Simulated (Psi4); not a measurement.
## Molecular dynamics of SF₆ (part 1 of 2)

The run: molecular dynamics of SF₆. Method and program: r2SCAN/aug-cc-pVDZ, RKS, dispersion D4 (Psi4 1.11).

The geometry comes from this level: PBE0-D4/def2-TZVP.

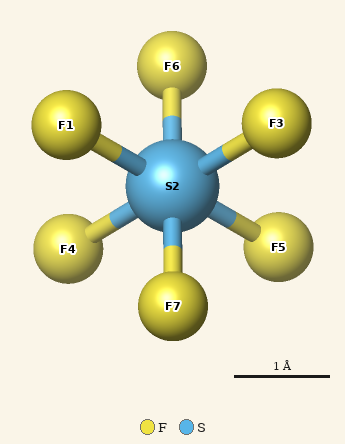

Fig. 1: The structure as given in the input (ball-and-stick view, seen at a tilt; atoms are numbered from 1 in the order of the input).

### Input file (run_ase.py)
```python
import numpy as np
from ase.calculators.psi4 import Psi4
from ase.io import read
from ase import units
from ase.md.velocitydistribution import MaxwellBoltzmannDistribution, Stationary
from ase.md.verlet import VelocityVerlet

mol = read('f6s.xyz')
calc = Psi4(atoms=mol, method='r2scan-d4', basis='aug-cc-pVDZ', memory='1600MB', num_threads=1, charge=0, multiplicity=1, label='calc')
mol.calc = calc

MaxwellBoltzmannDistribution(mol, temperature_K=100.0, rng=np.random.default_rng(809))
Stationary(mol)
dyn = VelocityVerlet(mol, 1.0 * units.fs)
def show():
    ep, ek = mol.get_potential_energy(), mol.get_kinetic_energy()
    print(f'step {dyn.nsteps:3d}  Epot {ep:14.6f}  Ekin {ek:9.6f}  Etot {ep + ek:14.6f} eV  T {mol.get_temperature():7.1f} K')
dyn.attach(show)
dyn.run(25)
```

### File f6s.xyz
```
7
F6S
F     -0.566040    -1.308390     0.646140
S      0.000000     0.000000     0.000000
F      1.164640     0.012530     1.045590
F     -1.164600    -0.012550    -1.045640
F      0.565990     1.308430    -0.646120
F     -0.879260     0.858880     0.969040
F      0.879260    -0.858900    -0.969010
```

Run on 1 thread of Intel Xeon (Granite Rapids), 64 GiB of memory available, shared host.

Run as:
```bash
python run_ase.py
```

### What the program printed
```
gradient() will perform analytic gradient computation.

   => Loading Basis Set <=

    Name: AUG-CC-PVDZ
    Role: ORBITAL
    Keyword: BASIS

   => R2SCAN-D4(BJ,EEQ)ATM: Empirical Dispersion <=

        a1 =       0.515592
        a2 =       5.773429
       alp =      16.000000
        s6 =       1.000000
        s8 =       0.601875
        s9 =       1.000000
        ga =       3.000000
        gc =       2.000000
        wf =       6.000000

         ---------------------------------------------------------
                                   SCF
                              RKS Reference
                        1 Threads,   1525 MiB Core
         ---------------------------------------------------------

  ==> Geometry <==

    Molecular point group: c1
    Full point group: C1

    Geometry (in Angstrom), charge = 0, multiplicity = 1:

       Center              X                  Y                   Z               Mass
    ------------   -----------------  -----------------  -----------------  -----------------
         F           -0.587291522967    -1.394922987147     0.721539965426    18.998403162730
         S           -0.009691464153     0.000141241215     0.004711609937    31.972071174400
         F            1.267525614067     0.018875658519     1.085930401015    18.998403162730
         F           -1.266667800404    -0.025035312138    -1.111144795432    18.998403162730
         F            0.588348086455     1.402262802371    -0.701550180459    18.998403162730
         F           -0.922667751861     0.913190578064     1.057462554864    18.998403162730
         F            0.937062965523    -0.914608431971    -1.060167029083    18.998403162730

  Running in c1 symmetry.

  Rotational constants: A =      0.07919  B =      0.07879  C =      0.07852 [cm^-1]
  Rotational constants: A =   2374.08572  B =   2361.94911  C =   2353.84248 [MHz]
  Nuclear repulsion =  527.707323180184972

  Charge       = 0
  Multiplicity = 1
  Electrons    = 70
  Nalpha       = 35
  Nbeta        = 35

  ==> Algorithm <==

  SCF Algorithm Type is DF.
  DIIS enabled.
  MOM disabled.
  Fractional occupation disabled.
  Guess Type is SAD.
  Energy threshold   = 1.00e-08
  Density threshold  = 1.00e-08
  Integral threshold = 1.00e-12

  ==> Primary Basis <==

  Basis Set: AUG-CC-PVDZ
    Blend: AUG-CC-PVDZ
    Number of shells: 65
    Number of basis functions: 165
    Number of Cartesian functions: 179
    Spherical Harmonics?: true
    Max angular momentum: 2

  ==> DFT Potential <==

   => LibXC <=

    Version 7.1.2

   => Composite Functional: R2SCAN-D4BJEEQATM <=

    r2SCAN Meta-GGA XC Functional  (0.1021/acs.jpclett.0c02405)

    Deriv               =              1
    GGA                 =           TRUE
    Meta                =           TRUE

    Exchange Hybrid     =          FALSE
    MP2 Hybrid          =          FALSE

   => Exchange Functionals <=

    1.0000   XC_MGGA_X_R2SCAN

   => Correlation Functionals <=

    1.0000   XC_MGGA_C_R2SCAN

   => LibXC Density Thresholds  <==

    XC_MGGA_C_R2SCAN:  1.00E-15
    XC_MGGA_X_R2SCAN:  1.00E-11

   => Molecular Quadrature <=

    Radial Scheme          =       TREUTLER
    Pruning Scheme         =           NONE
    Nuclear Scheme         =       TREUTLER

    Blocking Scheme        =         OCTREE
    BS radius alpha        =              1
    Pruning alpha          =              1
    Radial Points          =             75
    Spherical Points       =            302
    Total Points           =         152806
    Total Blocks           =           1219
    Max Points             =            256
    Max Functions          =            165
    Weights Tolerance      =       1.00E-15

   => Loading Basis Set <=

    Name: (AUG-CC-PVDZ AUX)
    Role: JKFIT
    Keyword: DF_BASIS_SCF

  ==> Integral Setup <==

  DFHelper Memory: AOs need 0.137 GiB; user supplied 0.137 GiB.
  SCF_SUBTYPE=INCORE selected. In-core MEM_DF algorithm will be used.
  Using in-core AOs.

  ==> MemDFJK: Density-Fitted J/K Matrices <==

    J tasked:                   Yes
    K tasked:                    No
    wK tasked:                   No
    Memory [MiB]:               140
    Algorithm:                 Core
    Schwarz Cutoff:           1E-12
    Mask sparsity (%):       0.5950
    Fitting Condition:        1E-10

   => Auxiliary Basis Set <=

  Basis Set: (AUG-CC-PVDZ AUX)
    Blend: AUG-CC-PVDZ-JKFIT
    Number of shells: 208
    Number of basis functions: 644
    Number of Cartesian functions: 756
    Spherical Harmonics?: true
    Max angular momentum: 3

  Cached 50.0% of DFT collocation blocks in 0.748 [GiB].

  Minimum eigenvalue in the overlap matrix is 1.7826367206E-03.
  Reciprocal condition number of the overlap matrix is 2.1778408362E-04.
    Using symmetric orthogonalization.

  ==> Pre-Iterations <==

  SCF Guess: Superposition of Atomic Densities via on-the-fly atomic UHF (no occupation information).

   -------------------------
    Irrep   Nso     Nmo
   -------------------------
     A        165     165
   -------------------------
    Total     165     165
   -------------------------

  ==> Iterations <==

                           Total Energy        Delta E     RMS |[F,P]|

   @DF-RKS iter SAD:  -996.77393045483700   -9.96774e+02   0.00000e+00
   @DF-RKS iter   1:  -996.70205044226918    7.18800e-02   5.26297e-03 DIIS/ADIIS
   @DF-RKS iter   2:  -995.94061557650446    7.61435e-01   1.05649e-02 DIIS/ADIIS
   @DF-RKS iter   3:  -996.95627265045584   -1.01566e+00   4.86485e-04 DIIS/ADIIS
   @DF-RKS iter   4:  -996.95764740709626   -1.37476e-03   2.47198e-04 DIIS/ADIIS
   @DF-RKS iter   5:  -996.95810130317159   -4.53896e-04   1.36119e-04 DIIS/ADIIS
   @DF-RKS iter   6:  -996.95828064580576   -1.79343e-04   9.97890e-06 DIIS
   @DF-RKS iter   7:  -996.95828105736530   -4.11560e-07   7.60947e-06 DIIS
   @DF-RKS iter   8:  -996.95828160970473   -5.52339e-07   5.24665e-07 DIIS
   @DF-RKS iter   9:  -996.95828161217935   -2.47462e-09   3.38203e-08 DIIS
   @DF-RKS iter  10:  -996.95828161216457    1.47793e-11   5.03843e-08 DIIS
   @DF-RKS iter  11:  -996.95828161218958   -2.50111e-11   5.07656e-09 DIIS
  Energy and wave function converged.

  ==> Post-Iterations <==

   Electrons on quadrature grid:
      Ntotal   =   69.9999649772 ; deviation = -3.502e-05

    Orbital Energies [Eh]
    ---------------------

    Doubly Occupied:

       1A    -89.022785     2A    -24.596771     3A    -24.595328
       4A    -24.593695     5A    -24.591007     6A    -24.590097
       7A    -24.586890     8A     -8.262165     9A     -6.209218
      10A     -6.209204    11A     -6.209185    12A     -1.317138
      13A     -1.230163    14A     -1.229167    15A     -1.228906
      16A     -1.196179    17A     -1.194529    18A     -0.810193
      19A     -0.625961    20A     -0.625500    21A     -0.625122
      22A     -0.497834    23A     -0.497490    24A     -0.496949
      25A     -0.493557    26A     -0.492766    27A     -0.437059
      28A     -0.436680    29A     -0.436312    30A     -0.432063
      31A     -0.431807    32A     -0.431166    33A     -0.402237
      34A     -0.401785    35A     -0.401512

    Virtual:

      36A     -0.210190    37A     -0.034606    38A     -0.032665
      39A     -0.030625    40A      0.043739    41A      0.060930
      42A      0.061020    43A      0.061153    44A      0.150516
      45A      0.150635    46A      0.177656    47A      0.177741
      48A      0.177786    49A      0.244156    50A      0.244464
      51A      0.245077    52A      0.258886    53A      0.258921
      54A      0.258945    55A      0.269757    56A      0.279276
      57A      0.279498    58A      0.279922    59A      0.309483
      60A      0.310067    61A      0.311050    62A      0.340475
      63A      0.340519    64A      0.340523    65A      0.376751
      66A      0.401931    67A      0.402125    68A      0.465093
      69A      0.465950    70A      0.466677    71A      0.737434
      72A      0.739009    73A      0.759567    74A      0.759842
      75A      0.761762    76A      0.775597    77A      0.776833
      78A      0.777639    79A      0.812601    80A      0.847047
      81A      0.847465    82A      0.907639    83A      0.908454
      84A      0.910575    85A      1.041275    86A      1.149153
      87A      1.153900    88A      1.156860    89A      1.206674
      90A      1.207649    91A      1.311252    92A      1.311406
      93A      1.312161    94A      1.318134    95A      1.318614
      96A      1.326614    97A      1.327029    98A      1.327322
      99A      1.336229   100A      1.337235   101A      1.337509
     102A      1.390687   103A      1.391278   104A      1.391828
     105A      1.394519   106A      1.414059   107A      1.415741
     108A      1.416579   109A      1.504175   110A      1.506695
     111A      1.507359   112A      1.509814   113A      1.515051
     114A      1.562671   115A      1.684970   116A      1.686474
     117A      1.688090   118A      1.739046   119A      1.743514
     120A      1.748378   121A      1.878023   122A      2.020767
     123A      2.025734   124A      2.029108   125A      2.059285
     126A      2.065379   127A      2.075813   128A      2.365633
     129A      2.366368   130A      3.015197   131A      3.023030
     132A      3.034929   133A      3.363170   134A      3.365226
     135A      3.798378   136A      4.213191   137A      4.336909
     138A      4.337590   139A      4.338403   140A      4.452179
     141A      4.454448   142A      4.455707   143A      4.489178
     144A      4.489442   145A      4.511705   146A      4.512002
     147A      4.562329   148A      4.565816   149A      4.567357
     150A      4.573033   151A      4.574698   152A      4.577520
     153A      4.637248   154A      4.653904   155A      4.711108
     156A      4.713266   157A      4.715982   158A      4.805068
     159A      4.805522   160A      4.806661   161A      4.818342
     162A      4.820147   163A      4.847593   164A      4.849524
     165A      4.851371

    Final Occupation by Irrep:
              A
    DOCC [    35 ]
    NA   [    35 ]
    NB   [    35 ]

  @DF-RKS Final Energy:  -996.95828161218958

   => Energetics <=

    Nuclear Repulsion Energy =            527.7073231801849715
    One-Electron Energy =               -2433.1755674486839780
    Two-Electron Energy =                 996.5579228531341869
    DFT Exchange-Correlation Energy =     -88.0466454998493191
    Empirical Dispersion Energy =          -0.0013146969755998
    VV10 Nonlocal Energy =                  0.0000000000000000
    Total Energy =                       -996.9582816121895803

Computation Completed

Properties will be evaluated at   0.000000,   0.000000,   0.000000 [a0]

Properties computed using the SCF density matrix

 Multipole Moments:

 ------------------------------------------------------------------------------------
     Multipole            Electronic (a.u.)      Nuclear  (a.u.)        Total (a.u.)
 ------------------------------------------------------------------------------------

 L = 1.  Multiply by 2.5417464519 to convert [e a0] to [Debye]
 Dipole X            :         -0.0430894           -0.0156415           -0.0587309
 Dipole Y            :          0.0079111            0.0002280            0.0081390
 Dipole Z            :          0.0392135            0.0076043            0.0468178
 Magnitude           :                                                    0.0755478

 ------------------------------------------------------------------------------------

	total time  =         17 seconds =       0.28 minutes

         ------------------------------------------------------------
                                   SCF GRAD
         ------------------------------------------------------------

  ==> Geometry <==

    Molecular point group: c1
    Full point group: C1

    Geometry (in Angstrom), charge = 0, multiplicity = 1:

       Center              X                  Y                   Z               Mass
    ------------   -----------------  -----------------  -----------------  -----------------
         F           -0.587291522967    -1.394922987147     0.721539965426    18.998403162730
         S           -0.009691464153     0.000141241215     0.004711609937    31.972071174400
         F            1.267525614067     0.018875658519     1.085930401015    18.998403162730
         F           -1.266667800404    -0.025035312138    -1.111144795432    18.998403162730
         F            0.588348086455     1.402262802371    -0.701550180459    18.998403162730
         F           -0.922667751861     0.913190578064     1.057462554864    18.998403162730
         F            0.937062965523    -0.914608431971    -1.060167029083    18.998403162730

  Nuclear repulsion =  527.707323180184972

  ==> Basis Set <==

  Basis Set: AUG-CC-PVDZ
    Blend: AUG-CC-PVDZ
    Number of shells: 65
    Number of basis functions: 165
    Number of Cartesian functions: 179
    Spherical Harmonics?: true
    Max angular momentum: 2

  ==> DFJKGrad: Density-Fitted SCF Gradients <==

    Gradient:                    1
    J tasked:                  Yes
    K tasked:                   No
    wK tasked:                  No
    Integrals threads:           1
    Memory [MiB]:             1144
    Schwarz Cutoff:          1E-12
    Fitting Condition:       1E-10

   => Auxiliary Basis Set <=

  Basis Set: (AUG-CC-PVDZ AUX)
    Blend: AUG-CC-PVDZ-JKFIT
    Number of shells: 208
    Number of basis functions: 644
    Number of Cartesian functions: 756
    Spherical Harmonics?: true
    Max angular momentum: 3

  ==> DFT Potential <==

   => LibXC <=

    Version 7.1.2

   => Composite Functional: R2SCAN-D4BJEEQATM <=

    r2SCAN Meta-GGA XC Functional  (0.1021/acs.jpclett.0c02405)

    Deriv               =              1
    GGA                 =           TRUE
    Meta                =           TRUE

    Exchange Hybrid     =          FALSE
    MP2 Hybrid          =          FALSE

   => Exchange Functionals <=

    1.0000   XC_MGGA_X_R2SCAN

   => Correlation Functionals <=

    1.0000   XC_MGGA_C_R2SCAN

   => LibXC Density Thresholds  <==

    XC_MGGA_C_R2SCAN:  1.00E-15
    XC_MGGA_X_R2SCAN:  1.00E-11

   => Molecular Quadrature <=

    Radial Scheme          =       TREUTLER
    Pruning Scheme         =           NONE
    Nuclear Scheme         =       TREUTLER

    Blocking Scheme        =         OCTREE
    BS radius alpha        =              1
    Pruning alpha          =              1
    Radial Points          =             75
    Spherical Points       =            302
    Total Points           =         152806
    Total Blocks           =           1219
    Max Points             =            256
    Max Functions          =            165
    Weights Tolerance      =       1.00E-15

  -Total Gradient:
     Atom            X                  Y                   Z
    ------   -----------------  -----------------  -----------------
       1       -0.010016980207    -0.025384553173     0.016180981845
       2       -0.011222999147     0.001245956252     0.008392468114
       3        0.024095062795     0.000316988300     0.018511917616
       4       -0.024789879694    -0.000483404297    -0.025351222940
       5        0.013668615978     0.026969294622    -0.013879308920
       6       -0.014894814359     0.016074609735     0.020099144249
       7        0.023096530426    -0.018699916933    -0.023940947011

	total time  =          3 seconds =       0.05 minutes
```

### Standard output
```
step   0  Epot  -27128.689421  Ekin  0.054465  Etot  -27128.634956 eV  T    60.2 K
step   1  Epot  -27128.671711  Ekin  0.038649  Etot  -27128.633062 eV  T    42.7 K
step   2  Epot  -27128.668012  Ekin  0.035174  Etot  -27128.632838 eV  T    38.9 K
step   3  Epot  -27128.676802  Ekin  0.044424  Etot  -27128.632378 eV  T    49.1 K
step   4  Epot  -27128.697302  Ekin  0.065631  Etot  -27128.631671 eV  T    72.5 K
step   5  Epot  -27128.727644  Ekin  0.096933  Etot  -27128.630711 eV  T   107.1 K
step   6  Epot  -27128.765062  Ekin  0.135565  Etot  -27128.629497 eV  T   149.8 K
step   7  Epot  -27128.806188  Ekin  0.178158  Etot  -27128.628030 eV  T   196.9 K
step   8  Epot  -27128.847407  Ekin  0.221090  Etot  -27128.626317 eV  T   244.3 K
step   9  Epot  -27128.885217  Ekin  0.260843  Etot  -27128.624374 eV  T   288.3 K
step  10  Epot  -27128.916562  Ekin  0.294336  Etot  -27128.622226 eV  T   325.3 K
step  11  Epot  -27128.939083  Ekin  0.319165  Etot  -27128.619918 eV  T   352.7 K
step  12  Epot  -27128.951258  Ekin  0.333747  Etot  -27128.617512 eV  T   368.9 K
step  13  Epot  -27128.952457  Ekin  0.337364  Etot  -27128.615093 eV  T   372.9 K
step  14  Epot  -27128.942899  Ekin  0.330137  Etot  -27128.612762 eV  T   364.9 K
step  15  Epot  -27128.923540  Ekin  0.312929  Etot  -27128.610610 eV  T   345.8 K
step  16  Epot  -27128.895912  Ekin  0.287216  Etot  -27128.608695 eV  T   317.4 K
step  17  Epot  -27128.861954  Ekin  0.254925  Etot  -27128.607029 eV  T   281.7 K
step  18  Epot  -27128.823772  Ekin  0.218269  Etot  -27128.605503 eV  T   241.2 K
step  19  Epot  -27128.783465  Ekin  0.179600  Etot  -27128.603866 eV  T   198.5 K
step  20  Epot  -27128.743136  Ekin  0.141264  Etot  -27128.601872 eV  T   156.1 K
step  21  Epot  -27128.705089  Ekin  0.105457  Etot  -27128.599632 eV  T   116.6 K
step  22  Epot  -27128.671924  Ekin  0.074098  Etot  -27128.597825 eV  T    81.9 K
step  23  Epot  -27128.645987  Ekin  0.048774  Etot  -27128.597213 eV  T    53.9 K
step  24  Epot  -27128.628140  Ekin  0.030741  Etot  -27128.597400 eV  T    34.0 K
step  25  Epot  -27128.616651  Ekin  0.020927  Etot  -27128.595724 eV  T    23.1 K
```

The Psi4 run behind this (7 atoms in its input) took 8.8 min of wall time on one thread of Intel Xeon 6975P-C (Granite Rapids). The machine was shared, so the time is rough.
